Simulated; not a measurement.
A series of calculations on C$_{4}$H$_{12}$FGa

## 1. Relaxation

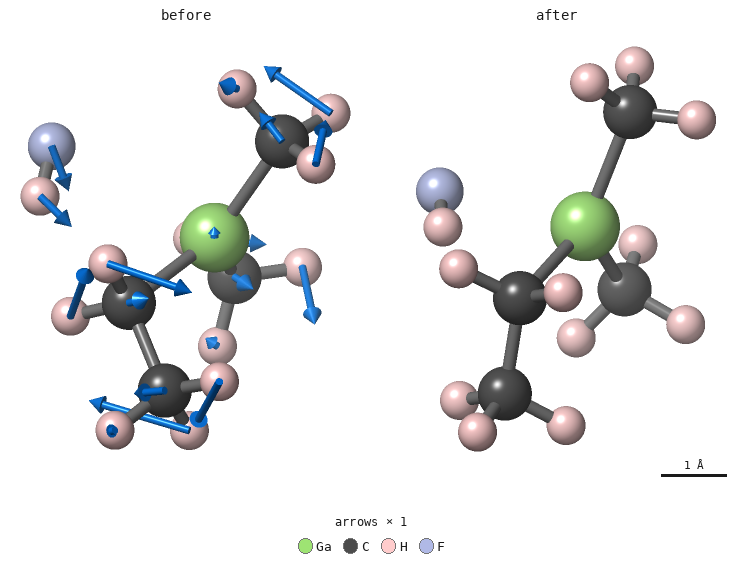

The structure of C4H12FGa before (left) and after (right) a relaxation, at one scale. The blue arrows give the displacements, at their true length.

Style: ball-and-stick. Shown from a free direction.

The run was meant to prepare an end point of a later path (reaction) calculation, from a guessed geometry; whether the relaxed structure still is that end point isn't judged here.

Theory: RKS PBE/def2-SVP.

Input file:
```yaml
crystal:
  periodic: [false, false, false]
  atoms:
    - { symbol: Ga, position_ang: [-0.036801, 0.075225, 0.095582] }
    - { symbol: C, position_ang: [-0.00322, 0.08002, 2.08722] }
    - { symbol: H, position_ang: [-0.975721, -0.268779, 2.49743] }
    - { symbol: H, position_ang: [0.792807, -0.626848, 2.429742] }
    - { symbol: C, position_ang: [0.3291, 1.470091, 2.659693] }
    - { symbol: H, position_ang: [0.451604, 1.456547, 3.766613] }
    - { symbol: H, position_ang: [1.273196, 1.879322, 2.237514] }
    - { symbol: H, position_ang: [-0.474053, 2.20339, 2.432436] }
    - { symbol: C, position_ang: [1.707919, 0.123522, -0.860698] }
    - { symbol: H, position_ang: [2.008218, -0.918202, -1.108499] }
    - { symbol: H, position_ang: [1.653949, 0.686417, -1.814577] }
    - { symbol: H, position_ang: [2.510679, 0.562155, -0.234913] }
    - { symbol: C, position_ang: [-1.777366, 0.140575, -0.867267] }
    - { symbol: H, position_ang: [-2.365842, -0.772895, -0.62974] }
    - { symbol: H, position_ang: [-2.376604, 1.009103, -0.521111] }
    - { symbol: H, position_ang: [-1.66555, 0.206954, -1.967876] }
    - { symbol: F, position_ang: [-0.165832, -2.696208, 0.915844] }
    - { symbol: H, position_ang: [-0.047584, -2.19479, 1.695608] }
basis:
  gaussian: { orbitals: def2-SVP }
hamiltonian:
  xc: pbe
relax:
  f_tol: 0.03
  max_steps: 50
```

Run as
```bash
dft run input.yaml --threads 4 --pin off --max-ram 5120MiB --backend cpu --events-out ev --progress --plain --runs-dir out
```

Q: Describe what moved and what it gained.

A: The largest moves after the best rigid fit, 1.70 Å, are those of H7 and H8. By element the largest moves are H 1.70 Å, F 0.76 Å, C 0.68 Å, Ga 0.18 Å. Some distances before and after: Ga1–H18 2.777 → 2.216 Å, Ga1–F17 2.893 → 2.359 Å, Ga1–C2 1.992 → 2.052 Å, F17–H18 0.935 → 0.966 Å. Among the angles between lasting bonds that change: Ga1–C2–H3 110.7° → 102.4°, Ga1–C2–H4 108.5° → 116.1°, H3–C2–H4 108.1° → 100.8°. Among other motions, groups turn about Ga1–C2 by about 75°, Ga1–C9 by about 60°, Ga1–C13 by about 40°. Over 36 accepted moves (42 points after the start) the energy falls by 16.1 kJ/mol. The largest force component goes from 0.42 to 0.028 eV/Å. The line search rejected the trial steps at points 21, 22, 29, 30, 33, 34 of the run, counted from 0. The forces were under the threshold at step 23 (counted from 0), but the run went on from there.

## 2. Relaxation

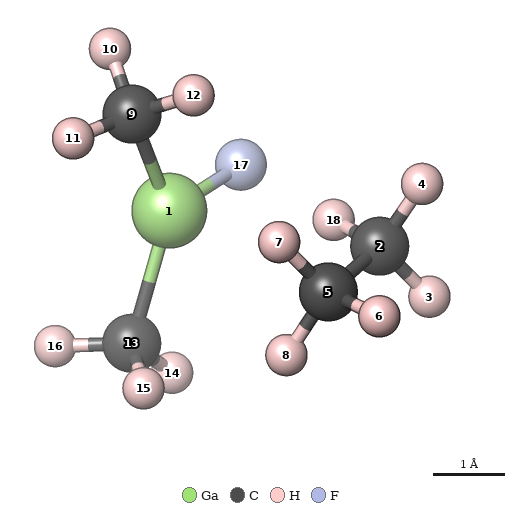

Starting structure of C$_{4}$H$_{12}$FGa. The picture is a ball-and-stick view, seen at a tilt.

The run was meant to prepare an end point of a later path (reaction) calculation, from a guessed geometry; whether the relaxed structure still is that end point isn't judged here.

All numbers below come from RKS PBE/def2-SVP.

Input file:
```yaml
crystal:
  periodic: [false, false, false]
  atoms:
    - { symbol: Ga, position_ang: [-0.021822, -0.582723, -0.476074] }
    - { symbol: C, position_ang: [0.082727, -0.281471, 2.69462] }
    - { symbol: H, position_ang: [-0.771438, -0.520895, 3.361416] }
    - { symbol: H, position_ang: [1.008796, -0.599341, 3.223059] }
    - { symbol: C, position_ang: [0.120923, 1.209288, 2.357819] }
    - { symbol: H, position_ang: [0.219632, 1.825134, 3.278685] }
    - { symbol: H, position_ang: [0.980485, 1.472048, 1.705057] }
    - { symbol: H, position_ang: [-0.806394, 1.548927, 1.842457] }
    - { symbol: C, position_ang: [1.823073, -0.007394, -0.870876] }
    - { symbol: H, position_ang: [2.342227, -0.820359, -1.424074] }
    - { symbol: H, position_ang: [1.854024, 0.925588, -1.474118] }
    - { symbol: H, position_ang: [2.381859, 0.16448, 0.076947] }
    - { symbol: C, position_ang: [-1.802994, 0.204651, -0.798954] }
    - { symbol: H, position_ang: [-2.592654, -0.455942, -0.387997] }
    - { symbol: H, position_ang: [-1.897101, 1.212459, -0.343699] }
    - { symbol: H, position_ang: [-1.965404, 0.31473, -1.892276] }
    - { symbol: F, position_ang: [-0.101152, -2.223936, 0.114874] }
    - { symbol: H, position_ang: [-0.015888, -0.969645, 1.826135] }
basis:
  gaussian: { orbitals: def2-SVP }
hamiltonian:
  xc: pbe
relax:
  f_tol: 0.03
  max_steps: 50
output:
  orbitals: {}
```

Command:
```bash
dft run input.yaml --threads 4 --pin off --max-ram 5120MiB --backend cpu --events-out ev --progress --plain --runs-dir out
```

Q: What does the optimiser find from here?

A: The largest moves after the best rigid fit, 0.85 Å, are those of H15 and H18. Largest moves by element: H 0.85 Å, C 0.55 Å, F 0.38 Å, Ga 0.27 Å. Some distances before and after: Ga1–H18 2.335 → 3.359 Å, Ga1–F17 1.746 → 1.800 Å, Ga1–C13 1.974 → 1.969 Å. Among the angles between lasting bonds that change: C5–C2–H18 115.7° → 110.6°, H3–C2–H18 105.5° → 108.0°. Among other motions, groups turn about Ga1–C9 by about 35°. After 18 geometry steps the energy has fallen by 14.1 kJ/mol. Largest force component: 1.4 eV/Å at the start, 0.0082 eV/Å at the end. The forces were under the threshold at step 11 (counted from 0), but the run went on from there.

The structure at the end:

```xyz
18

Ga    0.0066   -0.3492   -0.6174
C     0.0939   -0.3562    3.2428
H    -0.7525   -0.3797    3.9592
H     1.0304   -0.4077    3.8350
C     0.0519    0.9000    2.3743
H     0.1133    1.8352    2.9688
H     0.9059    0.9333    1.6610
H    -0.8908    0.9625    1.7882
C     1.8529    0.1270   -1.1079
H     2.1238   -0.4289   -2.0295
H     1.9728    1.2095   -1.3077
H     2.5516   -0.1834   -0.3070
C    -1.7822    0.3404   -1.0653
H    -2.5160    0.0173   -0.3021
H    -1.7957    1.4444   -1.1517
H    -2.0925   -0.0862   -2.0418
F    -0.0704   -1.8961    0.3007
H     0.0358   -1.2667    2.6136
```

After the run, drawn alike:

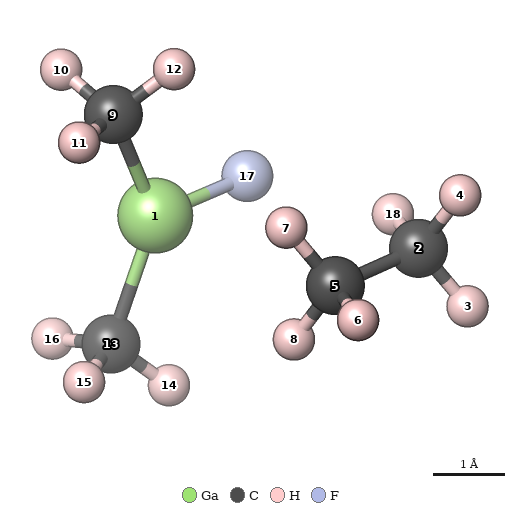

## 3. Path

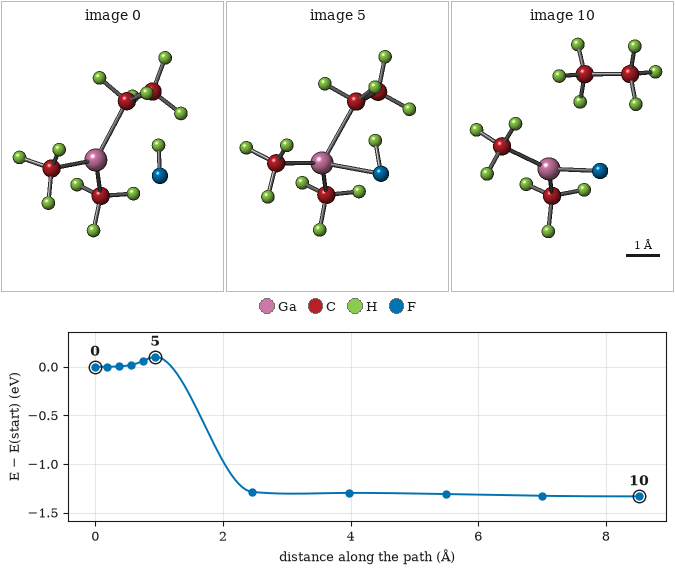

A nudged-elastic-band calculation for C4H12FGa. Images are numbered from 0 (start) to 10 (end). The picture is a ball-and-stick view, seen from a free direction.

Computed with RKS PBE/def2-SVP. Run with 9 movable images; climbing image; force threshold 0.05 eV/Å; iteration limit 60; starting path through a guess of the saddle point.

> Describe the mechanism and the energy profile.

Breaking: F–H (0.97 → 2.40 Å), C–Ga (2.05 → 3.86 Å). Forming: C–H (1.96 → 1.11 Å), F–Ga (2.36 → 1.80 Å). The highest point, image 5, lies 0.10 eV above the start and 1.43 eV above the end; the end is at −1.33 eV relative to the start. The band converged in 38 iterations. The largest component of the band force went from 21 to 0.042 eV/Å. The climbing image converged on the top of the path. Its vibrational analysis gives one imaginary mode (536i cm⁻¹), as a transition state must have.

The run took 11 min on 4 threads of Arm Neoverse V2, with other jobs on the host, peak memory 0.26 GiB.
